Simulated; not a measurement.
# One crystal, many levels of theory: WS2/WS2/WS2 (multilayer of trigonal-prismatic sheets)

Aim: the gap of WS2/WS2/WS2 (multilayer of trigonal-prismatic sheets) at several levels of theory on one structure, with the time that each takes.

Calculated with an electronic-structure code; density functionals, hybrids and G0W0, plane waves, PAW.

## Step 1: The starting structure

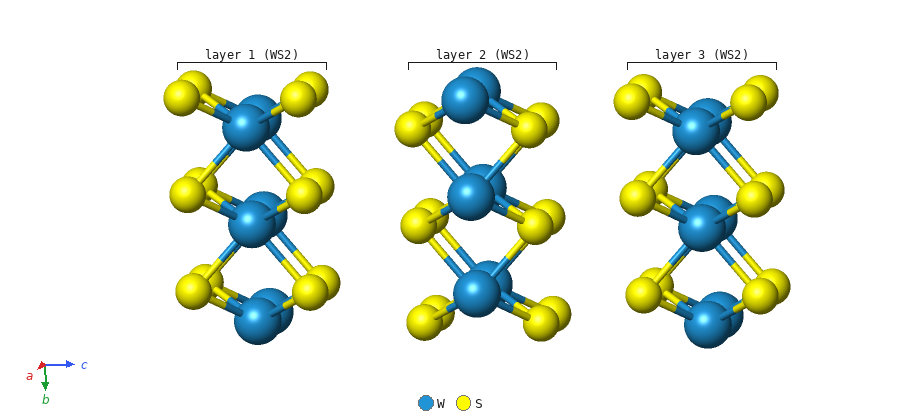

Start, viewed from the side, with the c axis across the page; tungsten blue, sulfur yellow. 2×3×1 cells are drawn.

The cell holds 9 atoms: 3 W and 6 S. Cell: a = 3.156 Å, b = 3.156 Å, c = 53.800 Å, α = 90.0°, β = 90.0°, γ = 120.0°. Regions: layer 1 (WS2), 3 atoms (1 W and 2 S); layer 2 (WS2), 3 atoms (1 W and 2 S); layer 3 (WS2), 3 atoms (1 W and 2 S). Vacuum lies along c.

The structure was relaxed with PBE-D3(BJ). At the settings of the band run the largest force is still 0.12 eV/Å. The runs that relaxed it are not among those shown. Spin-orbit coupling is left out unless a step names it. The default PAW set here is soft_2. Its files were made with PBE. The Coulomb interaction is cut off across the vacuum.

## Step 2: PBE on the 9×9×1 mesh

Levels along a band path and on the mesh show where this functional puts the band edges.

This step: DFT, PBE, plane waves, PAW.

Contents of input.yaml:

```yaml
crystal:
  lattice:
    - [3.1558784816, 0.0, 0.0]
    - [-1.5779392408, 2.7330709363, 0.0]
    - [0.0, 0.0, 53.8]
  atoms:
    - { symbol: W, position: [0.3333333333, 0.6666666667, 0.3870100169] }
    - { symbol: S, position: [0.6666666667, 0.3333333333, 0.4162776184] }
    - { symbol: S, position: [0.6666666667, 0.3333333333, 0.3577055322] }
    - { symbol: W, position: [0.6666666667, 0.3333333333, 0.5] }
    - { symbol: S, position: [0.3333333333, 0.6666666667, 0.5292536339] }
    - { symbol: S, position: [0.3333333333, 0.6666666667, 0.4707463661] }
    - { symbol: W, position: [0.3333333333, 0.6666666667, 0.6129899831] }
    - { symbol: S, position: [0.6666666667, 0.3333333333, 0.6422944678] }
    - { symbol: S, position: [0.6666666667, 0.3333333333, 0.5837223816] }
  periodic: [true, true, false]
kpoints:
  mp_grid: { grid: [9, 9, 1] }
  band_path:
    path:
      - [0, 0, 0]
      - [0.5, 0, 0]
      - [0.3333333333333, 0.3333333333333, 0]
      - [0, 0, 0]
    npoints: 10
hamiltonian:
  xc: pbe
scf:
  occupations: { method: fermi_dirac, width: 0.02 }
  n_extra_bands: 7
output:
  eigenvalues: true
  forces: true
  stress: true
  write_density: true
  write_potential: true
  elf: true
  volumetric_format: npy
```

Run with:

```console
$ dft run input.yaml --threads 3 --pin off --max-ram 92160MiB --backend cuda --events-out ev --progress --plain --runs-dir out --devices 1 --max-vram 13GiB
```

Numbers of over 12 decimals in the logs are rounded to 6 here.

Output:

```text
scf.n_extra_bands = 7 over 39 filled bands (N_el = 78.0): the run solves 46 bands
GPUs: using 1 of 1 available (devices: 1).
Engine: dft, x86_64-unknown-linux-gnu
Pseudopotentials: kind: paw
Pseudopotential: W, paw, valence charge 14, recommended cutoff 420 eV (normal), W.paw
Pseudopotential: S, paw, valence charge 6, recommended cutoff 420 eV (normal), S.paw
Functional definition: PBE
  parameter kappa = 0.804
  parameter beta = 0.066725
  exchange = pbe_x(kappa = kappa, mu = beta*pi^2/3)
  correlation = pbe_c(beta = beta)
device memory: the entry about to start is reckoned to put 6.0 GiB on a device that reports 35.3 GiB free (of which the cap on the GPU budget leaves the run 13.0 GiB)
GPU FFT provider: cuFFT
GPU libraries: cuBLAS 13.8.2, cuFFT 12.4.0, cuSOLVER 12.3.4
Crystal: 9 atoms, lattice volume = 464.038 Å³
Basis set: ecut = 420 eV, 8963 PW (Γ), exchange–correlation on 48×48×720 points (8 copies of the dense FFT grid, shifted against one another)
Bands: 46, of which v1, the nominal top of the filled ones, is band 39 counted from 1 (38 counted from 0)
Symmetry: 12 space group operations
Space group: P-6m2 (ITA 187), of the structure as read, at distance tolerance 7.7e-5 Å
k-points: 12 of 81 (time reversal used)
Non-local potential: W, projectors of the file, l = 0: 3, l = 1: 2, l = 2: 2, l = 3: 1
Non-local potential: S, projectors of the file, l = 0: 2, l = 1: 2, l = 2: 2
PAW form: soft (Blöchl's): semilocal exchange-correlation on the pseudo side does not see the compensation charge
PAW one-centre angular grid: W, 590 points (default); XC on 64 Gauss nodes
PAW one-centre angular grid: S, 110 points (default); XC on 64 Gauss nodes
Initial density: superposition of atomic densities (neutral atoms: chi_scale 0, normalization atom), corrected by the library's trained network
Initial wavefunctions: pseudopotential atomic-orbital guess
GPU buffer pool allocated for 207360 grid points (all kernels)
GPU transforms: local potential and band sums: pruned to the plane-wave sphere, on 24×24×360
Functional: x = pbe(κ = 0.804, μ = 0.219515), c = pbe(β = 0.066725)
SCF iter   1: F=—  HF=-36574.124337 eV  |F-HF|=—  |Δ(HF+E_count)|=         —  Δρ=3.18e-3  dr2=6.32e-2  ethr=1.77e-3  ⟨swp⟩=11.8  Hψ=3576  notcnv=0
preconditioner: auto → Resta (q_TF=auto, 2.027 Å⁻¹)  ε∞=3.4  [insulator: Δε(μ)=1.200 eV  Ē_g=8.225 eV  σ=0.020 eV  W_gap=1.00  n_scr=34 (ndim 8)  ℏωp=12.7 eV  f_vac=0.650  D(μ)=0.00/eV (n_scr^D=0)  ε∞_Penn≈3.4  vacuum switching on, ρ_ref=4.9e-3 e/Å³]
SCF iter   2: F=—  HF=-36574.137799 eV  |F-HF|=—  |Δ(HF+E_count)|=   1.35e-2  Δρ=1.90e-3  dr2=3.45e-2  ethr=8.10e-5  ⟨swp⟩=4.4  Hψ=1544  notcnv=0  defer=19
SCF iter   3: F=—  HF=-36574.138052 eV  |F-HF|=—  |Δ(HF+E_count)|=   2.53e-4  Δρ=1.22e-3  dr2=3.21e-3  ethr=4.42e-5  ⟨swp⟩=4.2  Hψ=1137  notcnv=0  defer=20
SCF iter   4: F=—  HF=-36574.142294 eV  |F-HF|=—  |Δ(HF+E_count)|=   4.24e-3  Δρ=4.13e-4  dr2=1.58e-3  ethr=4.12e-6  ⟨swp⟩=3.8  Hψ=1366  notcnv=0  defer=20
SCF iter   5: F=—  HF=-36574.142286 eV  |F-HF|=—  |Δ(HF+E_count)|=   8.03e-6  Δρ=8.63e-5  dr2=4.64e-5  ethr=2.03e-6  ⟨swp⟩=2.8  Hψ=940  notcnv=0  defer=19
SCF iter   6: F=—  HF=-36574.142629 eV  |F-HF|=—  |Δ(HF+E_count)|=   3.43e-4  Δρ=3.32e-5  dr2=8.49e-6  ethr=5.95e-8  ⟨swp⟩=3.6  Hψ=1407  notcnv=0  defer=19
SCF iter   7: F=—  HF=-36574.142631 eV  |F-HF|=—  |Δ(HF+E_count)|=   2.57e-6  Δρ=9.95e-6  dr2=9.85e-7  ethr=1.09e-8  ⟨swp⟩=2.8  Hψ=976  notcnv=0  defer=19
SCF iter   8: F=—  HF=-36574.142632 eV  |F-HF|=—  |Δ(HF+E_count)|=   2.68e-7  Δρ=3.42e-6  dr2=1.10e-7  ethr=1.26e-9  ⟨swp⟩=3.2  Hψ=1167  notcnv=0  defer=19
SCF iter   9: F=—  HF=-36574.142632 eV  |F-HF|=—  |Δ(HF+E_count)|=   2.08e-9  Δρ=3.00e-6  dr2=1.32e-7  ethr=1.28e-10  ⟨swp⟩=26.1  Hψ=7144  notcnv=0
SCF iter  10: F=-36574.142632 eV  HF=-36574.142632 eV  |F-HF|=1.50e-9  |Δ(HF+E_count)|=   1.86e-8  Δρ=4.99e-7  dr2=9.98e-10  ethr=1.28e-10  ⟨swp⟩=13.7  Hψ=5613  notcnv=0
SCF 1 converged in 10 iterations: F = -36574.142632 eV  dr2 = 9.98e-10
[...]
device memory: the entry about to start is reckoned to put 4.2 GiB on a device that reports 35.2 GiB free (of which the cap on the GPU budget leaves the run 13.0 GiB)
NSCF: frozen V_eff on 31 k-points
SCF converged after 10 iterations
Free energy (F): -36574.142632 eV
Harris-Foulkes:  -36574.142632 eV  (|F-HF|=1.50e-9)
Internal energy: -36574.142632 eV  (E = F + TS)
E sigma→0 (E₀):  -36574.142632 eV
Fermi energy:    -4.540969 eV
--- Per-component energies (eV) ---
  E_band       = -1867.870014
  E_kinetic    = 2000.931255
  E_local      = -487659.454325  (includes V_loc(G=0)·N_el)
  E_nonlocal   = 172.112227
  E_hartree    = 242635.108998
  E_xc         = -1387.358214
  E_vxc        = -1246.307056  (∫ρ·V_xc dr)
  E_paw        = -29289.464738  (= ΣΔE_a)
  E_vpaw       = -405.358930  (= ΣTr[D̂ρ^β])
  E_aug_tail   = -0.000186  (compensation charges beyond the density's cutoff)
  E_ewald      = 236953.982351
  E_smearing   = -0.000000  (= −TS)
  E_closure    = -0.000000  (closes the sum)
  Σ components = -36574.142632   (vs F -36574.142632, Δ=0.00e0)
--- Forces (eV/Å), atoms counted from 1 ---
  atom   1  W      0.00000000     0.00000000    -0.08953241
  atom   2  S      0.00000000    -0.00000000    -0.01769765
  atom   3  S      0.00000000    -0.00000000    -0.11991536
  atom   4  W      0.00000000    -0.00000000    -0.00000000
  atom   5  S      0.00000000     0.00000000     0.00059999
  atom   6  S      0.00000000     0.00000000    -0.00059999
  atom   7  W      0.00000000     0.00000000     0.08953241
  atom   8  S     -0.00000000    -0.00000000     0.11991536
  atom   9  S      0.00000000    -0.00000000     0.01769765
  max |Σ_I F_I| component: 2.66e-17 eV/Å
--- 2D stress c σ (N/m, compression-positive) ---
        6.851221       0.000000       0.000000
       -0.000000       6.851221       0.000000
        0.000000       0.000000       0.000000
  P = ½ c Tr σ = 6.8512 N/m
--- Band table (eV; the first three rows and the last of 12) ---
  k-point 0: bands = [... 35 lower, -7.0385, -6.1024, -5.5019, -5.1342, -2.7775, -2.7775, -2.7694, -2.7694, ... 3 higher]
  k-point 1: bands = [... 35 lower, -6.7116, -6.1270, -5.7085, -5.5020, -3.0880, -3.0233, -2.9262, -2.9016, ... 3 higher]
  k-point 2: bands = [... 35 lower, -6.9598, -6.4745, -6.3953, -6.3848, -3.6291, -3.3657, -3.1824, -3.0792, ... 3 higher]
  k-point 11: bands = [... 35 lower, -8.0294, -5.7930, -5.7036, -5.6224, -3.7699, -3.7565, -3.7564, -2.9130, ... 3 higher]
```

Run time: 12 s. Hardware: 1 × NVIDIA H100 80GB HBM3 (shared by 6 runs) with 3 threads of AMD EPYC 7R13 (Zen 3), shared host; peak memory 1.1 GiB; 22 s of CPU time.

Reading the cycles: dr2 is the Hartree energy of the density residual (eV), the measure of convergence; HF is the Harris–Foulkes estimate of the energy, which meets the free energy F at convergence.

Numbers from this step:

```
filled bands                    : 39
gap                             : 1.134 eV
valence top at                  : Γ
conduction bottom at            : k = (0.167, 0.167, 0.000)
least direct gap                : 1.852 eV
cell height                     : 53.80 Å
thickness between outer atoms   : 15.31 Å
ionisation potential (top face) : 5.134 eV
electron affinity (top face)    : 4.000 eV
```

Over mesh and path the gap is 1.134 eV, from k = Γ to k = (0.167, 0.167, 0.000). The least direct gap found is 1.852 eV, at k = (0.333, 0.333, 0.000). On the 9×9×1 mesh alone the same run gives 1.236 eV, so that mesh misses an edge of PBE: 1.236 − 1.134 = +0.102 eV.

## Step 3: PBE+SOC on the 9×9×1 mesh

This run has two-component orbitals with spin-orbit coupling.

This step: DFT, PBE with spin-orbit coupling, plane waves, PAW.

Edit input.yaml of step 2 so:

```diff
@@ -20,7 +20,7 @@
     path:
-      - [0, 0, 0]
-      - [0.5, 0, 0]
-      - [0.3333333333333, 0.3333333333333, 0]
-      - [0, 0, 0]
-    npoints: 10
+      - [0.0, 0.0, 0.0]
+      - [0.5, 0.0, 0.0]
+      - [0.3333333333, 0.3333333333, 0.0]
+      - [0.1666666667, 0.1666666667, 0.0]
+    npoints: 1
 hamiltonian:
@@ -29,3 +29,6 @@
   occupations: { method: fermi_dirac, width: 0.02 }
-  n_extra_bands: 7
+  n_extra_bands: 14
+magnetization:
+  noncollinear: true
+  spin_orbit: true
 output:
```

Output:

```text
[...]
GPUs: using 1 of 1 available (devices: 1).
[...]
non-collinear run that drives no moment, with spin-orbit: no starting moment large enough to seed its density (crystal.atoms[].spin), no starting occupations that ask for one, no magnetisation constraint and no magnetic field, so the semilocal B_xc is pinned to zero
[...]
GPU FFT provider: cuFFT
GPU libraries: cuBLAS 13.8.2, cuFFT 12.4.0, cuSOLVER 12.3.4
Crystal: 9 atoms, lattice volume = 464.038 Å³
Basis set: ecut = 420 eV, 8963 PW (Γ), exchange–correlation on 48×48×720 points (8 copies of the dense FFT grid, shifted against one another)
Bands: 92, of which v1, the nominal top of the filled ones, is band 78 counted from 1 (77 counted from 0)
Symmetry: 12 space group operations + 12 with time reversal
[...]
k-points: 12 of 81 (time reversal used)
[...]
atom   5  S      0.00000000     0.00000000    -0.00179639
  atom   6  S      0.00000000     0.00000000     0.00179639
  atom   7  W     -0.00000000     0.00000000     0.08932341
  atom   8  S     -0.00000000    -0.00000000     0.11667462
  atom   9  S      0.00000000    -0.00000000     0.02021302
  max |Σ_I F_I| component: 1.39e-17 eV/Å
--- 2D stress c σ (N/m, compression-positive) ---
        6.693843       0.000000       0.000000
       -0.000000       6.693843       0.000000
        0.000000       0.000000       0.000000
  P = ½ c Tr σ = 6.6938 N/m
--- Band table (eV; the first three rows and the last of 12) ---
  k-point 0: bands = [... 74 lower, -5.4809, -5.4809, -5.1142, -5.1142, -2.8680, -2.8680, -2.8503, -2.8503, ... 10 higher]
  k-point 1: bands = [... 74 lower, -5.6917, -5.6917, -5.4842, -5.4842, -3.1589, -3.1589, -3.1028, -3.1028, ... 10 higher]
  k-point 2: bands = [... 74 lower, -6.3751, -6.3751, -6.3624, -6.3624, -3.6662, -3.6662, -3.4277, -3.4277, ... 10 higher]
  k-point 11: bands = [... 74 lower, -5.9035, -5.4876, -5.4859, -5.4616, -3.8185, -3.8046, -3.7985, -3.7755, ... 10 higher]
[key lines of the parts left out:]
SCF converged after 11 iterations
Magnetization: |M| = 0.0000 μB,  M = (+0.0000, +0.0000, +0.0000) μB
Free energy (F): -36647.961440 eV
Fermi energy:    -4.547992 eV
```

Wall time 11 s (1 × NVIDIA H100 80GB HBM3 (shared by 6 runs) with 3 threads); peak memory 1.5 GiB; 19 s of CPU time.

Numbers from this step:

| Quantity | Value |
| --- | --- |
| gap | 1.079 eV |
| valence top at | Γ |
| conduction bottom at | k = (0.167, 0.167, 0.000) |
| least direct gap | 1.643 eV |
| cell height | 53.80 Å |
| thickness between outer atoms | 15.31 Å |
| ionisation potential (top face) | 5.114 eV |
| electron affinity (top face) | 4.035 eV |

Over mesh and listed points the gap is 1.079 eV, from k = Γ to k = (0.167, 0.167, 0.000). The least direct gap found is 1.643 eV, at k = (0.333, 0.333, 0.000). On the 9×9×1 mesh alone the same run gives 1.181 eV, so that mesh misses an edge of PBE+SOC: 1.181 − 1.079 = +0.102 eV. PBE+SOC against PBE: 1.079 − 1.134 = −0.055 eV, with the same mesh, set of files (read in its fully relativistic form for the spin-orbit run) and cutoff, and both edges at the same k points. The spin-orbit run sees mesh and listed points alone, so its gap is an upper bound: the coupling can move an edge off these points, the more so as this crystal has no centre of inversion, and the change over the zone, its sign included where it is small, is not known. The program's warnings for this run: xc potential rough in thin density.

## Step 4: HSE06 on the 9×9×1 mesh

HSE06 mixes in a quarter of exact exchange at short range.

This step: DFT, HSE06, plane waves, PAW.

Edit input.yaml of step 3 so:

```diff
@@ -26,16 +26,7 @@
 hamiltonian:
-  xc: pbe
+  xc: hse06
 scf:
-  occupations: { method: fermi_dirac, width: 0.02 }
-  n_extra_bands: 14
-magnetization:
-  noncollinear: true
-  spin_orbit: true
+  occupations: { method: fixed }
+  n_extra_bands: 7
 output:
   eigenvalues: true
-  forces: true
-  stress: true
-  write_density: true
-  write_potential: true
-  elf: true
-  volumetric_format: npy
```

Output:

```text
[...]
GPUs: using 1 of 1 available (devices: 1).
[...]
davidson cushion auto → on  (no smearing: the cushion is to keep the highest requested band from converging to the state above it; pin scf.eigensolver.cushion to override)
[...]
GPU FFT provider: cuFFT
GPU libraries: cuBLAS 13.8.2, cuFFT 12.4.0, cuSOLVER 12.3.4
Crystal: 9 atoms, lattice volume = 464.038 Å³
Basis set: ecut = 420 eV, 8963 PW (Γ)
[...]
k-point 0: bands = [... 35 lower, -7.7309, -6.5728, -5.9366, -5.5184, -2.4654, -2.4654, -2.4568, -2.4568, ... 3 higher]
  k-point 1: bands = [... 35 lower, -7.3696, -6.6149, -6.1720, -5.9250, -2.8346, -2.7632, -2.6445, -2.6430, ... 3 higher]
  k-point 2: bands = [... 35 lower, -7.6579, -7.0096, -6.9266, -6.9095, -3.4278, -3.1451, -2.9525, -2.8389, ... 3 higher]
  k-point 11: bands = [... 35 lower, -8.8599, -6.2020, -6.1068, -6.0189, -3.6786, -3.6647, -3.6646, -2.5907, ... 3 higher]
  the weakly bound empty levels are not read free of the cell's end (exact_exchange)
[key lines of the parts left out:]
Free energy (F): -36580.280851 eV
Fermi energy:    -5.518437 eV
```

Elapsed: 75 s, on 1 × NVIDIA H100 80GB HBM3 (shared by 6 runs) with 3 threads; peak memory 2.4 GiB.

This step gave:

```
gap                             : 1.677 eV
valence top at                  : Γ
conduction bottom at            : k = (0.167, 0.167, 0.000)
least direct gap                : 2.340 eV
ionisation potential (top face) : 5.518 eV
electron affinity (top face)    : 3.841 eV
exact-exchange fraction         : 0.25
```

Over mesh and listed points the gap is 1.677 eV, from k = Γ to k = (0.167, 0.167, 0.000). The least direct gap found is 2.340 eV, at k = (0.333, 0.333, 0.000). On the 9×9×1 mesh alone the same run gives 1.788 eV, so that mesh misses an edge of HSE06: 1.788 − 1.677 = +0.111 eV. HSE06 against PBE: 1.677 − 1.134 = +0.543 eV, with the same mesh, files and cutoff, and both edges at the same k points.

(Continued in part 2 of 2.)

[Paths, hosts, dates, memory and timing lines, banners, echoed tables and standing remarks are left out of the program output.]

[Logs are printed without paths, hosts, clocks, repeated set-up lines and the standing remarks that a program may print on its own settings, such as how far it seeks lower states.]

[Runs of the session that timed out or met a known fault of the program may be left out.]

[Cells called generated may have been cut or substituted from an entry of the Crystallography Open Database or the Materials Project.]

[Hosts, paths, dates, database ids (printed as entryN), source tags and the programs' standing remarks are cut or masked in the printed files.]
